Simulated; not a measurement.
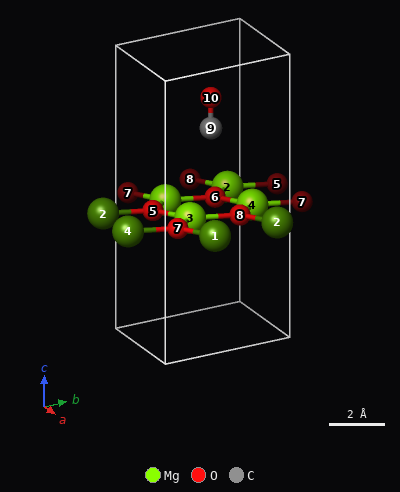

Figure 1. The input geometry (ball-and-stick view of the cell of the calculation, with the vacuum cut short, seen slightly off an axis; neighbours outside the cell are drawn fainter; atoms are numbered from 1 in the order of the input). An atom can appear more than once, as a periodic image.

Mg₄CO₅: geometry relaxation (part 1 of 3)

System: Mg₄CO₅ (slab, 10 atoms in the cell).
Method: DFT PBE+D3(BJ), scalar-relativistic, plane waves, PAW, PAW set soft_1, no spin polarisation.

The input holds or restrains some coordinates. Forces given for the steps count only the free coordinates. Figures and captions count atoms from 1; the log counts them from 0 in places.

## Output
```
Engine: dft, x86_64-unknown-linux-gnu
Pseudopotentials: kind: paw
Pseudopotential: Mg, paw, valence charge 10, recommended cutoff 420 eV (normal), [file]
Pseudopotential: O, paw, valence charge 6, recommended cutoff 420 eV (normal), [file]
Pseudopotential: C, paw, valence charge 4, recommended cutoff 420 eV (normal), [file]
Functional definition: PBE
  parameter kappa = 0.804
  parameter beta = 0.06672455060314922
  exchange = pbe_x(kappa = kappa, mu = beta*pi^2/3)
  correlation = pbe_c(beta = beta)
Crystal: 10 atoms, lattice volume = 626.020 Å³
Basis set: ecut = 420 eV, 12127 PW (Γ), exchange–correlation on 90×90×240 points (8 copies of the dense FFT grid, shifted against one another)
Bands: 47, of which v1, the nominal top of the filled ones, is band 37 counted from 1 (36 counted from 0)
Symmetry: 1 space group operations
Space group: P1 (ITA 1), of the structure as read, at distance tolerance 8.6e-5 Å
k-points: 20 of 36 (time reversal used)
Non-local potential: Mg, projectors of the file, l = 0: 3, l = 1: 2, l = 2: 1
Non-local potential: O, projectors of the file, l = 0: 2, l = 1: 2, l = 2: 1
Non-local potential: C, projectors of the file, l = 0: 2, l = 1: 2, l = 2: 1
PAW form: soft (Blöchl's): semilocal exchange-correlation on the pseudo side does not see the compensation charge
PAW one-centre angular grid: Mg, 110 points (default); XC on 64 Gauss nodes
PAW one-centre angular grid: O, 110 points (default); XC on 64 Gauss nodes
PAW one-centre angular grid: C, 110 points (default); XC on 64 Gauss nodes
Initial density: superposition of atomic densities (neutral atoms: chi_scale 0, normalization atom)
Initial wavefunctions: pseudopotential atomic-orbital guess
Functional: x = pbe(κ = 0.804, μ = 0.2195149727645171), c = pbe(β = 0.06672455060314922)
SCF iter   1: F=—  HF=-10803.961276 eV  |F-HF|=—  |Δ(HF+E_count)|=         —  Δρ=8.00e-2  dr2=4.70e1  ethr=3.10e-3  p=0.000 e·Å  D=2.63e-6 V/Å  ΔV_dip=-0.00 eV  dr2_dipole=5.85e-7  V_vac-E_F(+/−)=7.73/7.73 eV  ⟨swp⟩=10.9  Hψ=4677  notcnv=0  defer=7
efield: sawtooth ramp at fractional position 0.8292 (placed from the atoms, in the widest stretch of the axis that holds none; the zero of the levels goes with the place), width 0.0400; the density the first Hamiltonian is built on has a dipole p = 0.000 e·Å; the dipole correction subtracts the counter field D = 2.63e-6 V/Å, which shifts the + side's vacuum level by -0.00 eV against the − side's; the planar-averaged density in the ramp window peaks in size at 7.4e-6 e/Å³
preconditioner: auto → Resta (q_TF=auto, 1.911 Å⁻¹)  ε∞=1.6  [insulator: Δε(μ)=5.804 eV  Ē_g=11.227 eV  σ=0.050 eV  W_gap=1.00  n_scr=70 (ndim 8)  ℏωp=8.4 eV  f_vac=0.669  D(μ)=0.00/eV (n_scr^D=0)  ε∞_Penn≈1.6  vacuum switching on, ρ_ref=9.1e-3 e/Å³]
SCF iter   2: F=—  HF=-10792.268379 eV  |F-HF|=—  |Δ(HF+E_count)|=    1.17e1  Δρ=5.37e-2  dr2=9.82e0  ethr=3.10e-3  p=-0.031 e·Å  D=-9.06e-3 V/Å  ΔV_dip=0.15 eV  dr2_dipole=5.49e-3  V_vac-E_F(+/−)=4.30/4.15 eV  ⟨swp⟩=4.5  Hψ=2236  notcnv=0  defer=77
SCF iter   3: F=—  HF=-10790.180033 eV  |F-HF|=—  |Δ(HF+E_count)|=    2.09e0  Δρ=1.27e-2  dr2=1.19e0  ethr=3.10e-3  p=0.023 e·Å  D=6.69e-3 V/Å  ΔV_dip=-0.11 eV  dr2_dipole=9.27e-7  V_vac-E_F(+/−)=4.70/4.81 eV  ⟨swp⟩=2.6  Hψ=1683  notcnv=0  defer=80
SCF iter   4: F=—  HF=-10790.076905 eV  |F-HF|=—  |Δ(HF+E_count)|=   1.03e-1  Δρ=1.11e-2  dr2=7.87e-1  ethr=1.61e-3  p=-0.023 e·Å  D=-6.78e-3 V/Å  ΔV_dip=0.11 eV  dr2_dipole=2.95e-3  V_vac-E_F(+/−)=3.99/3.88 eV  ⟨swp⟩=3.2  Hψ=1738  notcnv=0  defer=64
SCF iter   5: F=—  HF=-10789.942939 eV  |F-HF|=—  |Δ(HF+E_count)|=   1.34e-1  Δρ=3.43e-3  dr2=9.23e-2  ethr=1.06e-3  p=0.020 e·Å  D=5.86e-3 V/Å  ΔV_dip=-0.10 eV  dr2_dipole=1.88e-3  V_vac-E_F(+/−)=3.74/3.84 eV  ⟨swp⟩=3.4  Hψ=1704  notcnv=0  defer=60
SCF iter   6: F=—  HF=-10789.920393 eV  |F-HF|=—  |Δ(HF+E_count)|=   2.25e-2  Δρ=8.08e-4  dr2=2.27e-3  ethr=1.25e-4  p=-0.006 e·Å  D=-1.76e-3 V/Å  ΔV_dip=0.03 eV  dr2_dipole=2.09e-5  V_vac-E_F(+/−)=3.93/3.90 eV  ⟨swp⟩=3.9  Hψ=1350  notcnv=0  defer=60
SCF iter   7: F=—  HF=-10789.921302 eV  |F-HF|=—  |Δ(HF+E_count)|=   9.09e-4  Δρ=4.69e-4  dr2=1.16e-3  ethr=3.06e-6  p=-0.012 e·Å  D=-3.47e-3 V/Å  ΔV_dip=0.06 eV  dr2_dipole=3.04e-6  V_vac-E_F(+/−)=3.94/3.89 eV  ⟨swp⟩=2.5  Hψ=1643  notcnv=0  defer=61
SCF iter   8: F=—  HF=-10789.921485 eV  |F-HF|=—  |Δ(HF+E_count)|=   1.84e-4  Δρ=1.79e-4  dr2=2.65e-4  ethr=1.56e-6  p=-0.015 e·Å  D=-4.36e-3 V/Å  ΔV_dip=0.07 eV  dr2_dipole=1.18e-6  V_vac-E_F(+/−)=3.96/3.89 eV  ⟨swp⟩=2.0  Hψ=1235  notcnv=0  defer=61
SCF iter   9: F=-10789.921482 eV  HF=-10789.921480 eV  |F-HF|=1.96e-6  |Δ(HF+E_count)|=   5.42e-6  Δρ=2.72e-5  dr2=3.71e-6  ethr=2.11e-8  p=-0.015 e·Å  D=-4.30e-3 V/Å  ΔV_dip=0.07 eV  dr2_dipole=1.27e-7  V_vac-E_F(+/−)=3.95/3.88 eV  ⟨swp⟩=23.1  Hψ=9613  notcnv=0
SCF 1 converged in 9 iterations: F = -10789.921482 eV  dr2 = 3.71e-6
  greatest PAW one-centre occupation: 1.000 electrons in one spin orbital (limit 2), on the Mg atom at site 3 (counted from 0), in its partial waves of l = 1
relax step   1: F+E_penalty+E_count = -10789.92148170 eV  Δ(F+E_penalty+E_count) = +0.000e0 eV  max|allowed force component| = 2.177e0 eV/Å  Δτ_max = 0.0000 Å  (9 SCF iters, dr2 threshold 1.56e-5 eV, accepted)
Initial density: handed on by an earlier stage of this run
Initial wavefunctions: those handed on with the density
iter 1 solved again at ethr=4.34e-4 eV; its pass at ethr=3.10e-3 eV (dr2=3.21e-1 eV) is discarded
SCF iter   1: F=—  HF=-10790.120617 eV  |F-HF|=—  |Δ(HF+E_count)|=         —  Δρ=1.38e-2  dr2=3.28e-1  ethr=4.34e-4  p=-0.015 e·Å  D=-4.30e-3 V/Å  ΔV_dip=0.07 eV  dr2_dipole=4.45e-6  V_vac-E_F(+/−)=3.97/3.90 eV  ⟨swp⟩=1.1  Hψ=3572  notcnv=0  defer=81
efield: sawtooth ramp at fractional position 0.8292 (handed on by an earlier solve), width 0.0400; the density the first Hamiltonian is built on has a dipole p = -0.015 e·Å; the dipole correction subtracts the counter field D = -4.30e-3 V/Å, which shifts the + side's vacuum level by +0.07 eV against the − side's; the planar-averaged density in the ramp window peaks in size at 7.7e-6 e/Å³
preconditioner: auto → Resta (q_TF=auto, 1.911 Å⁻¹)  ε∞=1.8  [insulator: Δε(μ)=3.090 eV  Ē_g=10.432 eV  σ=0.050 eV  W_gap=1.00  n_scr=70 (ndim 8)  ℏωp=9.4 eV  f_vac=0.716  D(μ)=0.00/eV (n_scr^D=0)  ε∞_Penn≈1.8  vacuum switching on, ρ_ref=7.9e-3 e/Å³]
SCF iter   2: F=—  HF=-10790.096887 eV  |F-HF|=—  |Δ(HF+E_count)|=   2.37e-2  Δρ=7.24e-3  dr2=1.08e-1  ethr=4.34e-4  p=-0.020 e·Å  D=-5.69e-3 V/Å  ΔV_dip=0.09 eV  dr2_dipole=1.46e-3  V_vac-E_F(+/−)=3.98/3.89 eV  ⟨swp⟩=2.0  Hψ=1336  notcnv=0  defer=81
SCF iter   3: F=—  HF=-10790.096807 eV  |F-HF|=—  |Δ(HF+E_count)|=   7.99e-5  Δρ=4.15e-3  dr2=6.81e-2  ethr=1.46e-4  p=0.027 e·Å  D=7.67e-3 V/Å  ΔV_dip=-0.13 eV  dr2_dipole=8.00e-4  V_vac-E_F(+/−)=3.82/3.94 eV  ⟨swp⟩=3.0  Hψ=1677  notcnv=0  defer=94
SCF iter   4: F=—  HF=-10790.085806 eV  |F-HF|=—  |Δ(HF+E_count)|=   1.10e-2  Δρ=3.24e-4  dr2=3.21e-4  ethr=9.21e-5  p=0.016 e·Å  D=4.55e-3 V/Å  ΔV_dip=-0.08 eV  dr2_dipole=2.39e-6  V_vac-E_F(+/−)=3.85/3.93 eV  ⟨swp⟩=2.0  Hψ=1343  notcnv=0  defer=94
SCF iter   5: F=—  HF=-10790.085878 eV  |F-HF|=—  |Δ(HF+E_count)|=   7.23e-5  Δρ=2.07e-4  dr2=2.17e-4  ethr=4.34e-7  p=0.014 e·Å  D=4.16e-3 V/Å  ΔV_dip=-0.07 eV  dr2_dipole=9.19e-8  V_vac-E_F(+/−)=3.85/3.92 eV  ⟨swp⟩=2.0  Hψ=1293  notcnv=0  defer=94
SCF iter   6: F=-10790.085831 eV  HF=-10790.085838 eV  |F-HF|=6.09e-6  |Δ(HF+E_count)|=   4.03e-5  Δρ=4.36e-5  dr2=9.61e-6  ethr=1.35e-7  p=0.014 e·Å  D=4.02e-3 V/Å  ΔV_dip=-0.07 eV  dr2_dipole=1.18e-7  V_vac-E_F(+/−)=3.86/3.92 eV  ⟨swp⟩=18.2  Hψ=8625  notcnv=0
SCF 2 converged in 6 iterations: F = -10790.085831 eV  dr2 = 9.61e-6
relax step   2: F+E_penalty+E_count = -10790.08583148 eV  Δ(F+E_penalty+E_count) = -1.643e-1 eV  max|allowed force component| = 4.643e-1 eV/Å  Δτ_max = 0.1984 Å  (6 SCF iters, dr2 threshold 1.00e-4 eV, accepted)
iter 1 solved again at ethr=4.59e-4 eV; its pass at ethr=3.10e-3 eV (dr2=3.40e-1 eV) is discarded
SCF iter   1: F=—  HF=-10790.209381 eV  |F-HF|=—  |Δ(HF+E_count)|=         —  Δρ=1.41e-2  dr2=3.47e-1  ethr=4.59e-4  p=0.014 e·Å  D=4.02e-3 V/Å  ΔV_dip=-0.07 eV  dr2_dipole=2.17e-4  V_vac-E_F(+/−)=3.85/3.92 eV  ⟨swp⟩=1.4  Hψ=3585  notcnv=0  defer=66
efield: sawtooth ramp at fractional position 0.8292 (handed on by an earlier solve), width 0.0400; the density the first Hamiltonian is built on has a dipole p = 0.014 e·Å; the dipole correction subtracts the counter field D = 4.02e-3 V/Å, which shifts the + side's vacuum level by -0.07 eV against the − side's; the planar-averaged density in the ramp window peaks in size at 7.6e-6 e/Å³
preconditioner: auto → Resta (q_TF=auto, 1.911 Å⁻¹)  ε∞=1.8  [insulator: Δε(μ)=3.130 eV  Ē_g=10.401 eV  σ=0.050 eV  W_gap=1.00  n_scr=70 (ndim 8)  ℏωp=9.4 eV  f_vac=0.714  D(μ)=0.00/eV (n_scr^D=0)  ε∞_Penn≈1.8  vacuum switching on, ρ_ref=7.8e-3 e/Å³]
SCF iter   2: F=—  HF=-10790.184318 eV  |F-HF|=—  |Δ(HF+E_count)|=   2.51e-2  Δρ=7.40e-3  dr2=1.18e-1  ethr=4.59e-4  p=-0.003 e·Å  D=-8.87e-4 V/Å  ΔV_dip=0.01 eV  dr2_dipole=1.47e-3  V_vac-E_F(+/−)=3.92/3.91 eV  ⟨swp⟩=2.0  Hψ=1374  notcnv=0  defer=66
SCF iter   3: F=—  HF=-10790.180017 eV  |F-HF|=—  |Δ(HF+E_count)|=   4.30e-3  Δρ=4.15e-3  dr2=5.91e-2  ethr=1.60e-4  p=0.041 e·Å  D=1.17e-2 V/Å  ΔV_dip=-0.20 eV  dr2_dipole=6.02e-4  V_vac-E_F(+/−)=3.76/3.96 eV  ⟨swp⟩=3.0  Hψ=1665  notcnv=0  defer=91
SCF iter   4: F=—  HF=-10790.171432 eV  |F-HF|=—  |Δ(HF+E_count)|=   8.59e-3  Δρ=2.95e-4  dr2=2.59e-4  ethr=7.99e-5  p=0.031 e·Å  D=9.01e-3 V/Å  ΔV_dip=-0.15 eV  dr2_dipole=1.72e-6  V_vac-E_F(+/−)=3.79/3.94 eV  ⟨swp⟩=2.0  Hψ=1315  notcnv=0  defer=91
SCF iter   5: F=—  HF=-10790.171363 eV  |F-HF|=—  |Δ(HF+E_count)|=   6.94e-5  Δρ=1.51e-4  dr2=1.22e-4  ethr=3.49e-7  p=0.030 e·Å  D=8.68e-3 V/Å  ΔV_dip=-0.14 eV  dr2_dipole=4.24e-9  V_vac-E_F(+/−)=3.79/3.94 eV  ⟨swp⟩=2.0  Hψ=1281  notcnv=0  defer=91
SCF iter   6: F=-10790.171332 eV  HF=-10790.171337 eV  |F-HF|=5.78e-6  |Δ(HF+E_count)|=   2.54e-5  Δρ=3.75e-5  dr2=8.12e-6  ethr=1.82e-8  p=0.030 e·Å  D=8.59e-3 V/Å  ΔV_dip=-0.14 eV  dr2_dipole=7.24e-8  V_vac-E_F(+/−)=3.80/3.94 eV  ⟨swp⟩=18.1  Hψ=8675  notcnv=0
SCF 3 converged in 6 iterations: F = -10790.171332 eV  dr2 = 8.12e-6
relax step   3: F+E_penalty+E_count = -10790.17133151 eV  Δ(F+E_penalty+E_count) = -8.550e-2 eV  max|allowed force component| = 8.481e-1 eV/Å  Δτ_max = 0.1950 Å  (6 SCF iters, dr2 threshold 1.35e-5 eV, accepted)
iter 1 solved again at ethr=4.87e-4 eV; its pass at ethr=3.10e-3 eV (dr2=3.60e-1 eV) is discarded
SCF iter   1: F=—  HF=-10790.262934 eV  |F-HF|=—  |Δ(HF+E_count)|=         —  Δρ=1.43e-2  dr2=3.71e-1  ethr=4.87e-4  p=0.030 e·Å  D=8.59e-3 V/Å  ΔV_dip=-0.14 eV  dr2_dipole=5.94e-4  V_vac-E_F(+/−)=3.80/3.94 eV  ⟨swp⟩=1.0  Hψ=3551  notcnv=0  defer=69
efield: sawtooth ramp at fractional position 0.8292 (handed on by an earlier solve), width 0.0400; the density the first Hamiltonian is built on has a dipole p = 0.030 e·Å; the dipole correction subtracts the counter field D = 8.59e-3 V/Å, which shifts the + side's vacuum level by -0.14 eV against the − side's; the planar-averaged density in the ramp window peaks in size at 7.6e-6 e/Å³
preconditioner: auto → Resta (q_TF=auto, 1.911 Å⁻¹)  ε∞=1.8  [insulator: Δε(μ)=3.146 eV  Ē_g=10.365 eV  σ=0.050 eV  W_gap=1.00  n_scr=70 (ndim 8)  ℏωp=9.4 eV  f_vac=0.712  D(μ)=0.00/eV (n_scr^D=0)  ε∞_Penn≈1.8  vacuum switching on, ρ_ref=7.8e-3 e/Å³]
SCF iter   2: F=—  HF=-10790.236099 eV  |F-HF|=—  |Δ(HF+E_count)|=   2.68e-2  Δρ=7.63e-3  dr2=1.33e-1  ethr=4.87e-4  p=0.003 e·Å  D=7.52e-4 V/Å  ΔV_dip=-0.01 eV  dr2_dipole=1.58e-3  V_vac-E_F(+/−)=3.91/3.92 eV  ⟨swp⟩=2.0  Hψ=1371  notcnv=0  defer=69
SCF iter   3: F=—  HF=-10790.230889 eV  |F-HF|=—  |Δ(HF+E_count)|=   5.21e-3  Δρ=4.39e-3  dr2=6.91e-2  ethr=1.80e-4  p=0.048 e·Å  D=1.40e-2 V/Å  ΔV_dip=-0.23 eV  dr2_dipole=7.52e-4  V_vac-E_F(+/−)=3.75/3.98 eV  ⟨swp⟩=3.0  Hψ=1668  notcnv=0  defer=89
SCF iter   4: F=—  HF=-10790.220278 eV  |F-HF|=—  |Δ(HF+E_count)|=   1.06e-2  Δρ=3.11e-4  dr2=3.09e-4  ethr=9.34e-5  p=0.037 e·Å  D=1.06e-2 V/Å  ΔV_dip=-0.18 eV  dr2_dipole=2.36e-6  V_vac-E_F(+/−)=3.79/3.96 eV  ⟨swp⟩=2.0  Hψ=1340  notcnv=0  defer=89
SCF iter   5: F=—  HF=-10790.220197 eV  |F-HF|=—  |Δ(HF+E_count)|=   8.03e-5  Δρ=1.07e-4  dr2=6.93e-5  ethr=4.17e-7  p=0.035 e·Å  D=1.01e-2 V/Å  ΔV_dip=-0.17 eV  dr2_dipole=1.17e-7  V_vac-E_F(+/−)=3.79/3.96 eV  ⟨swp⟩=3.0  Hψ=1320  notcnv=0  defer=91
SCF iter   6: F=-10790.220177 eV  HF=-10790.220185 eV  |F-HF|=8.11e-6  |Δ(HF+E_count)|=   1.22e-5  Δρ=4.31e-5  dr2=1.02e-5  ethr=6.08e-8  p=0.035 e·Å  D=1.01e-2 V/Å  ΔV_dip=-0.17 eV  dr2_dipole=5.83e-8  V_vac-E_F(+/−)=3.79/3.96 eV  ⟨swp⟩=19.6  Hψ=9615  notcnv=0
SCF 4 converged in 6 iterations: F = -10790.220177 eV  dr2 = 1.02e-5
relax step   4: F+E_penalty+E_count = -10790.22017697 eV  Δ(F+E_penalty+E_count) = -4.885e-2 eV  max|allowed force component| = 6.507e-1 eV/Å  Δτ_max = 0.1944 Å  (6 SCF iters, dr2 threshold 4.50e-5 eV, accepted)
iter 1 solved again at ethr=4.84e-4 eV; its pass at ethr=3.10e-3 eV (dr2=3.58e-1 eV) is discarded
SCF iter   1: F=—  HF=-10790.287642 eV  |F-HF|=—  |Δ(HF+E_count)|=         —  Δρ=1.41e-2  dr2=3.67e-1  ethr=4.84e-4  p=0.035 e·Å  D=1.01e-2 V/Å  ΔV_dip=-0.17 eV  dr2_dipole=7.56e-4  V_vac-E_F(+/−)=3.79/3.96 eV  ⟨swp⟩=1.0  Hψ=3651  notcnv=0  defer=72
efield: sawtooth ramp at fractional position 0.8292 (handed on by an earlier solve), width 0.0400; the density the first Hamiltonian is built on has a dipole p = 0.035 e·Å; the dipole correction subtracts the counter field D = 1.01e-2 V/Å, which shifts the + side's vacuum level by -0.17 eV against the − side's; the planar-averaged density in the ramp window peaks in size at 7.7e-6 e/Å³
preconditioner: auto → Resta (q_TF=auto, 1.911 Å⁻¹)  ε∞=1.8  [insulator: Δε(μ)=3.133 eV  Ē_g=10.334 eV  σ=0.050 eV  W_gap=1.00  n_scr=70 (ndim 8)  ℏωp=9.4 eV  f_vac=0.710  D(μ)=0.00/eV (n_scr^D=0)  ε∞_Penn≈1.8  vacuum switching on, ρ_ref=7.7e-3 e/Å³]
SCF iter   2: F=—  HF=-10790.261080 eV  |F-HF|=—  |Δ(HF+E_count)|=   2.66e-2  Δρ=7.60e-3  dr2=1.34e-1  ethr=4.84e-4  p=0.004 e·Å  D=1.23e-3 V/Å  ΔV_dip=-0.02 eV  dr2_dipole=1.53e-3  V_vac-E_F(+/−)=3.92/3.94 eV  ⟨swp⟩=2.0  Hψ=1371  notcnv=0  defer=72
SCF iter   3: F=—  HF=-10790.255774 eV  |F-HF|=—  |Δ(HF+E_count)|=   5.31e-3  Δρ=4.39e-3  dr2=6.99e-2  ethr=1.81e-4  p=0.050 e·Å  D=1.43e-2 V/Å  ΔV_dip=-0.24 eV  dr2_dipole=7.81e-4  V_vac-E_F(+/−)=3.76/4.00 eV  ⟨swp⟩=3.0  Hψ=1664  notcnv=0  defer=94
SCF iter   4: F=—  HF=-10790.244860 eV  |F-HF|=—  |Δ(HF+E_count)|=   1.09e-2  Δρ=3.09e-4  dr2=3.12e-4  ethr=9.44e-5  p=0.037 e·Å  D=1.06e-2 V/Å  ΔV_dip=-0.18 eV  dr2_dipole=2.27e-6  V_vac-E_F(+/−)=3.81/3.98 eV  ⟨swp⟩=2.0  Hψ=1330  notcnv=0  defer=94
SCF iter   5: F=—  HF=-10790.244898 eV  |F-HF|=—  |Δ(HF+E_count)|=   3.76e-5  Δρ=1.01e-4  dr2=6.28e-5  ethr=1.35e-7  p=0.035 e·Å  D=1.01e-2 V/Å  ΔV_dip=-0.17 eV  dr2_dipole=2.50e-7  V_vac-E_F(+/−)=3.81/3.98 eV  ⟨swp⟩=18.7  Hψ=9560  notcnv=0
SCF iter   6: F=-10790.244879 eV  HF=-10790.244888 eV  |F-HF|=8.96e-6  |Δ(HF+E_count)|=   1.00e-5  Δρ=4.48e-5  dr2=1.11e-5  ethr=8.49e-8  p=0.035 e·Å  D=1.02e-2 V/Å  ΔV_dip=-0.17 eV  dr2_dipole=5.67e-8  V_vac-E_F(+/−)=3.81/3.98 eV  ⟨swp⟩=14.0  Hψ=8901  notcnv=0
SCF 5 converged in 6 iterations: F = -10790.244879 eV  dr2 = 1.11e-5
```

Run time: the PBE+D3(BJ) relaxation behind this (10 atoms in its input) took 6.1 min of wall time on one thread of Intel Xeon Platinum 8259CL (Skylake/Cascade Lake), with a peak memory of 1 GiB. Launch command: `dft run input.yaml --threads 1 --pin off --max-ram 3072MiB --backend cpu --events-out ev --progress --plain --runs-dir out`. The host was shared, so the time is rough. The program was a development build.
